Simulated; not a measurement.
# Mo2N: single-point calculation

- system: Mo2N (slab, 6 atoms in the cell)
- method: DFT PBE+D3(BJ), scalar-relativistic, plane waves, PAW, PAW set soft_1, no spin polarisation

Figures and captions count atoms from 1; the log counts them from 0 in places.

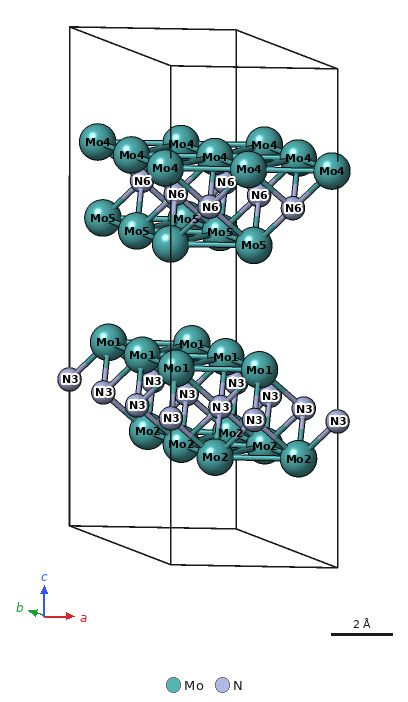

The structure as given in the input (ball-and-stick view of the 2 × 3 repeat of the cell, with the vacuum cut short, seen slightly off an axis; atoms are numbered from 1 in the order of the input).

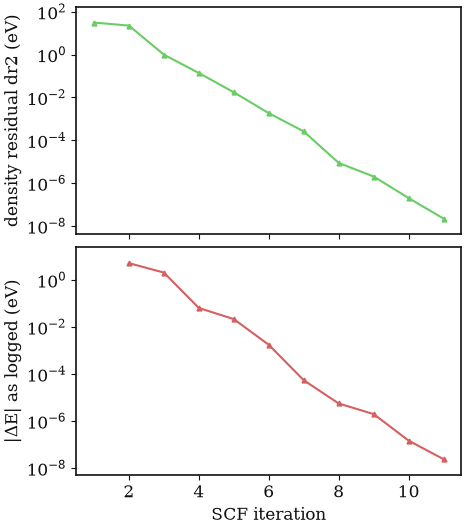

Convergence of the self-consistent field: density residual dr2 and size of the energy change against the SCF iteration. The residual falls at every step.

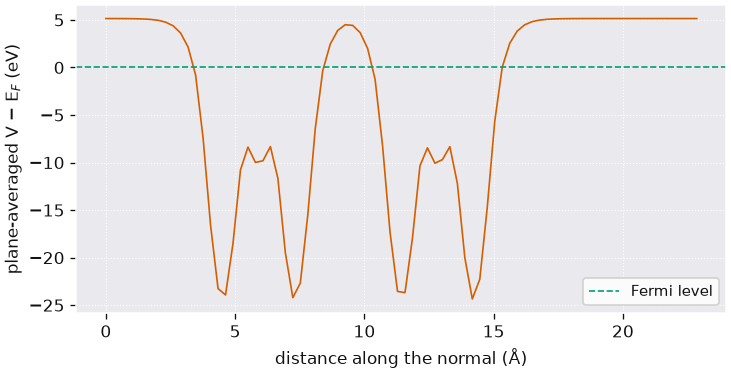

Plane average of the electrostatic potential energy of an electron across the cell, from the Fermi level. The vacuum level lies 5.15 eV above the Fermi level.

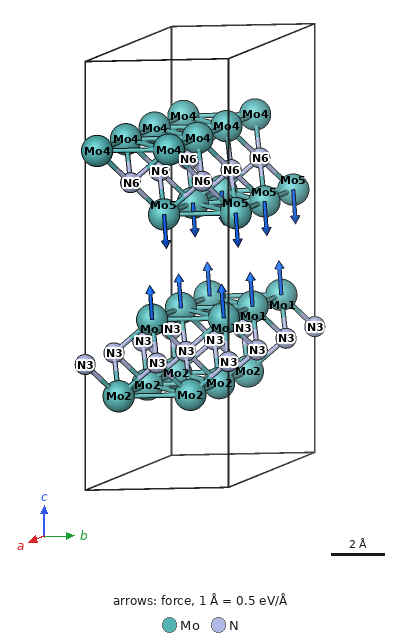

Forces on the atoms as blue arrows (ball-and-stick view of the 3 × 2 repeat of the cell, with the vacuum cut short, seen slightly off an axis; atoms are numbered from 1 in the order of the input); the smallest are left out. The largest act on Mo1, Mo5 (0.69 eV/Å). The geometry is not a stationary point of this energy.

The input that produced these results follows, with the program's output.

Input
```yaml
crystal:
  lattice:
    - [2.7716718394, 0.0, 0.0]
    - [-1.3858359197, 2.4003382239, 0.0]
    - [0.0, 0.0, 23.141746804]
  atoms:
    - { symbol: Mo, position: [0.3333333333, 0.6666666667, 0.3163492136] }
    - { symbol: Mo, position: [0.6666666667, 0.3333333333, 0.1944537739] }
    - { symbol: "N", position: [0.0, 0.0, 0.2554014937] }
    - { symbol: Mo, position: [0.0, 1.1666666667, 0.6154136472] }
    - { symbol: Mo, position: [0.3333333333, 0.8333333333, 0.4935182075] }
    - { symbol: "N", position: [-0.3333333333, 0.5, 0.5544659274] }
basis:
  ecutwfc: 420
kpoints:
  mp_grid: { grid: [12, 12, 1] }
hamiltonian:
  xc: pbe
  pseudopotentials: { kind: paw, paw: { folder: soft_1 } }
  dispersion: d3bj
scf:
  occupations: { method: gaussian, width: 0.1 }
output:
  forces: true
  eigenvalues: true
efield:
  axis: 3
  dipole_correction: true
  ramp_width: 0.04
```

Launch command:
```bash
dft run input.yaml --threads 1 --pin off --max-ram 3072MiB --backend cpu --events-out ev --progress --plain --runs-dir out
```

Log
```
Engine: dft, aarch64-unknown-linux-gnu
Pseudopotentials: kind: paw
Pseudopotential: Mo, paw, valence charge 14, recommended cutoff 420 eV (normal), [file]
Pseudopotential: N, paw, valence charge 5, recommended cutoff 420 eV (normal), [file]
Functional definition: PBE
  parameter kappa = 0.804
  parameter beta = 0.06672455060314922
  exchange = pbe_x(kappa = kappa, mu = beta*pi^2/3)
  correlation = pbe_c(beta = beta)
Crystal: 6 atoms, lattice volume = 153.961 Å³
Basis set: ecut = 420 eV, 3017 PW (Γ), exchange–correlation on 40×40×320 points (8 copies of the dense FFT grid, shifted against one another)
Bands: 40, of which v1, the nominal top of the filled ones, is band 33 counted from 1 (32 counted from 0)
Symmetry: 1 space group operations
k-points: 74 of 144 (time reversal used)
Non-local potential: Mo, projectors of the file, l = 0: 3, l = 1: 2, l = 2: 2, l = 3: 1
Non-local potential: N, projectors of the file, l = 0: 2, l = 1: 2, l = 2: 1
PAW form: soft (Blöchl's): semilocal exchange-correlation on the pseudo side does not see the compensation charge
PAW one-centre angular grid: Mo, 590 points (default); XC on 64 Gauss nodes
PAW one-centre angular grid: N, 110 points (default); XC on 64 Gauss nodes
Initial density: superposition of atomic densities (neutral atoms: chi_scale 0, normalization atom)
Initial wavefunctions: pseudopotential atomic-orbital guess
Functional: x = pbe(κ = 0.804, μ = 0.2195149727645171), c = pbe(β = 0.06672455060314922)
SCF iter   1: F=—  HF=-20597.834254 eV  |F-HF|=—  |Δ(HF+E_count)|=         —  Δρ=1.22e-1  dr2=3.12e1  ethr=3.10e-3  p=0.000 e·Å  D=2.34e-6 V/Å  ΔV_dip=-0.00 eV  dr2_dipole=2.23e-9  V_vac-E_F(+/−)=5.83/5.83 eV  ⟨swp⟩=7.9  Hψ=14610  notcnv=0
efield: sawtooth ramp at fractional position 0.8849 (placed from the atoms, in the widest stretch of the axis that holds none; the zero of the levels goes with the place), width 0.0400; the density the first Hamiltonian is built on has a dipole p = 0.000 e·Å; the dipole correction subtracts the counter field D = 2.34e-6 V/Å, which shifts the + side's vacuum level by -0.00 eV against the − side's; the planar-averaged density in the ramp window peaks in size at 2.9e-6 e/Å³
preconditioner: auto → LDOS  [metal: Δε(μ)=0.001 eV  Ē_g=7.830 eV  σ=0.100 eV  W_gap=0.01  n_scr=16 (ndim 8)  ℏωp=17.4 eV  f_vac=0.407  D(μ)=4.14/eV (n_scr^D=16)  β→1.0]
SCF iter   2: F=—  HF=-20592.649674 eV  |F-HF|=—  |Δ(HF+E_count)|=    5.18e0  Δρ=8.24e-2  dr2=2.25e1  ethr=3.10e-3  p=-0.001 e·Å  D=-9.24e-4 V/Å  ΔV_dip=0.02 eV  dr2_dipole=2.46e-7  V_vac-E_F(+/−)=5.90/5.87 eV  ⟨swp⟩=4.0  Hψ=8221  notcnv=0  defer=172
SCF iter   3: F=—  HF=-20590.590264 eV  |F-HF|=—  |Δ(HF+E_count)|=    2.06e0  Δρ=1.43e-2  dr2=9.91e-1  ethr=3.10e-3  p=-0.000 e·Å  D=-4.49e-4 V/Å  ΔV_dip=0.01 eV  dr2_dipole=2.46e-4  V_vac-E_F(+/−)=5.47/5.46 eV  ⟨swp⟩=3.5  Hψ=6797  notcnv=0  defer=122
SCF iter   4: F=—  HF=-20590.525960 eV  |F-HF|=—  |Δ(HF+E_count)|=   6.43e-2  Δρ=6.39e-3  dr2=1.38e-1  ethr=1.50e-3  p=0.000 e·Å  D=9.87e-6 V/Å  ΔV_dip=-0.00 eV  dr2_dipole=1.26e-5  V_vac-E_F(+/−)=5.27/5.27 eV  ⟨swp⟩=2.3  Hψ=5170  notcnv=0  defer=137
SCF iter   5: F=—  HF=-20590.504398 eV  |F-HF|=—  |Δ(HF+E_count)|=   2.16e-2  Δρ=2.09e-3  dr2=1.74e-2  ethr=2.10e-4  p=-0.000 e·Å  D=-2.15e-5 V/Å  ΔV_dip=0.00 eV  dr2_dipole=4.70e-5  V_vac-E_F(+/−)=5.22/5.22 eV  ⟨swp⟩=2.6  Hψ=4884  notcnv=0  defer=137
SCF iter   6: F=—  HF=-20590.502649 eV  |F-HF|=—  |Δ(HF+E_count)|=   1.75e-3  Δρ=5.16e-4  dr2=1.85e-3  ethr=2.64e-5  p=0.000 e·Å  D=7.49e-5 V/Å  ΔV_dip=-0.00 eV  dr2_dipole=1.64e-5  V_vac-E_F(+/−)=5.18/5.18 eV  ⟨swp⟩=2.3  Hψ=4231  notcnv=0  defer=137
SCF iter   7: F=—  HF=-20590.502703 eV  |F-HF|=—  |Δ(HF+E_count)|=   5.43e-5  Δρ=2.16e-4  dr2=2.59e-4  ethr=2.80e-6  p=0.000 e·Å  D=3.19e-5 V/Å  ΔV_dip=-0.00 eV  dr2_dipole=6.44e-7  V_vac-E_F(+/−)=5.15/5.16 eV  ⟨swp⟩=2.6  Hψ=5202  notcnv=0  defer=137
SCF iter   8: F=—  HF=-20590.502698 eV  |F-HF|=—  |Δ(HF+E_count)|=   5.58e-6  Δρ=5.52e-5  dr2=8.81e-6  ethr=3.92e-7  p=0.000 e·Å  D=2.63e-5 V/Å  ΔV_dip=-0.00 eV  dr2_dipole=2.90e-7  V_vac-E_F(+/−)=5.15/5.15 eV  ⟨swp⟩=1.7  Hψ=3477  notcnv=0  defer=137
SCF iter   9: F=—  HF=-20590.502696 eV  |F-HF|=—  |Δ(HF+E_count)|=   1.97e-6  Δρ=1.55e-5  dr2=2.04e-6  ethr=1.33e-8  p=0.000 e·Å  D=1.17e-5 V/Å  ΔV_dip=-0.00 eV  dr2_dipole=3.88e-8  V_vac-E_F(+/−)=5.15/5.15 eV  ⟨swp⟩=2.5  Hψ=5112  notcnv=0  defer=137
SCF iter  10: F=—  HF=-20590.502696 eV  |F-HF|=—  |Δ(HF+E_count)|=   1.47e-7  Δρ=8.37e-6  dr2=2.01e-7  ethr=3.09e-9  p=0.000 e·Å  D=7.04e-6 V/Å  ΔV_dip=-0.00 eV  dr2_dipole=6.22e-9  V_vac-E_F(+/−)=5.15/5.15 eV  ⟨swp⟩=2.4  Hψ=3912  notcnv=0  defer=137
SCF iter  11: F=-20590.502696 eV  HF=-20590.502696 eV  |F-HF|=1.81e-8  |Δ(HF+E_count)|=   2.38e-8  Δρ=2.19e-6  dr2=2.22e-8  ethr=1.52e-10  p=0.000 e·Å  D=3.57e-6 V/Å  ΔV_dip=-0.00 eV  dr2_dipole=3.61e-11  V_vac-E_F(+/−)=5.15/5.15 eV  ⟨swp⟩=14.0  Hψ=15768  notcnv=0
SCF 1 converged in 11 iterations: F = -20590.502696 eV  dr2 = 2.22e-8
  greatest PAW one-centre occupation: 0.999 electrons in one spin orbital (limit 2), on the Mo atom at site 3 (counted from 0), in its partial waves of l = 0
SCF converged after 11 iterations
Free energy (F): -20590.502696 eV
Harris-Foulkes:  -20590.502696 eV  (|F-HF|=1.81e-8)
Internal energy: -20590.481688 eV  (E = F + TS)
E sigma→0 (E₀):  -20590.492192 eV
Entropy (-TS):   -0.021008 eV (-3.501 meV/atom)
Fermi energy:    7.091060 eV
Dipole field:    D = 0.000013 V/Å  (p = 0.000011 e·Å, saw-weighted, corrected)
Work function:   Φ+ = 5.1462 eV   Φ− = 5.1465 eV
Levels:          The Fermi level and band energies are counted from a zero that moves with the ramp; work functions are not
--- Per-component energies (eV) ---
  E_band       = -1049.061362
  E_kinetic    = 1944.636131
  E_local      = -50747.382240  (includes V_loc(G=0)·N_el)
  E_nonlocal   = 666.432388
  E_hartree    = 24395.182802
  E_xc         = -819.573185
  E_vxc        = -1024.011663  (∫ρ·V_xc dr)
  E_paw        = -13103.550370  (= ΣΔE_a)
  E_vpaw       = -679.101880  (= ΣTr[D̂ρ^β])
  E_aug_tail   = 0.002007  (compensation charges beyond the density's cutoff)
  E_efield     = 0.000000  (sawtooth field / dipole correction)
  E_vefield    = 0.000000  (∫n·V_field dr)
  E_ewald      = 17076.094665
  E_disp       = -2.323886  (pairwise vdW)
  E_smearing   = -0.021008  (= −TS)
  E_closure    = 0.000000  (closes the sum)
  Σ components = -20590.502696   (vs F -20590.502696, Δ=0.00e0)
--- Forces (eV/Å), atoms counted from 1 ---
  atom   1  Mo     0.02920819    -0.03893288     0.68658519
  atom   2  Mo    -0.00107186    -0.00027660     0.03527232
  atom   3  N      0.00308454    -0.01207323     0.03162680
  atom   4  Mo     0.00107226     0.00027642    -0.03527888
  atom   5  Mo    -0.02920879     0.03893310    -0.68658267
  atom   6  N     -0.00308468     0.01207311    -0.03158747
  max |Σ_I F_I| component: 3.53e-5 eV/Å
--- Band table (eV; the first three rows and the last of 74) ---
  k-point 0: bands = ["-54.4418", "-54.4417", "-54.4122", "-54.4122", "-28.8827", "-28.8799", "-28.5558", "-28.5531", "-27.7955", "-27.7954", "-27.7935", "-27.7934", "-27.7793", "-27.7793", "-27.7788", "-27.7788", "-9.8633", "-9.8602", "-0.7288", "-0.7026", "2.5746", "2.5751", "2.5758", "2.5763", "2.9066", "2.9457", "4.7462", "5.9348", "5.9354", "5.9370", "5.9376", "6.1407", "6.1417", "6.4997", "6.5379", "7.5590", "7.5590", "7.5616", "7.5636", "8.1826"]
  k-point 1: bands = ["-54.4287", "-54.4286", "-54.3999", "-54.3998", "-28.8635", "-28.8607", "-28.5456", "-28.5430", "-27.8840", "-27.8839", "-27.8656", "-27.8656", "-27.8151", "-27.8150", "-27.7965", "-27.7965", "-9.7929", "-9.7901", "-0.5438", "-0.5208", "2.1969", "2.2190", "2.5801", "2.5803", "3.1254", "3.1662", "4.8339", "5.3770", "5.3784", "6.1585", "6.1632", "6.1706", "6.1727", "6.5802", "6.5907", "7.1894", "7.3677", "7.4495", "7.4576", "8.0296"]
  k-point 2: bands = ["-54.3928", "-54.3927", "-54.3660", "-54.3660", "-28.8113", "-28.8087", "-28.5185", "-28.5161", "-28.1216", "-28.1214", "-28.0961", "-28.0960", "-27.8718", "-27.8717", "-27.8457", "-27.8457", "-9.6057", "-9.6038", "-0.1215", "-0.1081", "1.3578", "1.3900", "2.5447", "2.5450", "3.5703", "3.6248", "4.7604", "4.8281", "4.9725", "5.7738", "5.9157", "6.4011", "6.7209", "6.8519", "6.8538", "7.0806", "7.3282", "7.5090", "7.5202", "8.3561"]
  k-point 73: bands = ["-54.2416", "-54.2415", "-54.2263", "-54.2263", "-29.0655", "-29.0653", "-29.0034", "-29.0031", "-28.5222", "-28.5200", "-28.4267", "-28.4253", "-28.0943", "-28.0941", "-28.0485", "-28.0485", "-8.8948", "-8.8947", "-1.1296", "-1.1282", "-0.0812", "-0.0791", "1.9795", "1.9818", "2.4809", "2.4848", "5.0421", "5.0652", "6.1744", "6.4478", "7.3992", "7.5879", "7.9516", "8.1203", "8.1500", "8.3483", "9.2337", "9.6431", "10.2874", "10.3056"]
```

Results in brief

- outcome: converged
- electrons treated: 66
- free energy: −20590.5027 eV
- work function, top face: 5.15 eV
- work function, bottom face: 5.15 eV
- Fermi energy: 7.091 eV
- gap on the k-point mesh: none (metallic)
- work function (upper face): 5.15 eV
- largest force (length of the vector): 0.688 eV/Å
- hardware: 1 thread of Arm Neoverse V1, 24 GiB of memory available, shared host
- wall time: 64 s
- peak memory: 0.55 GiB
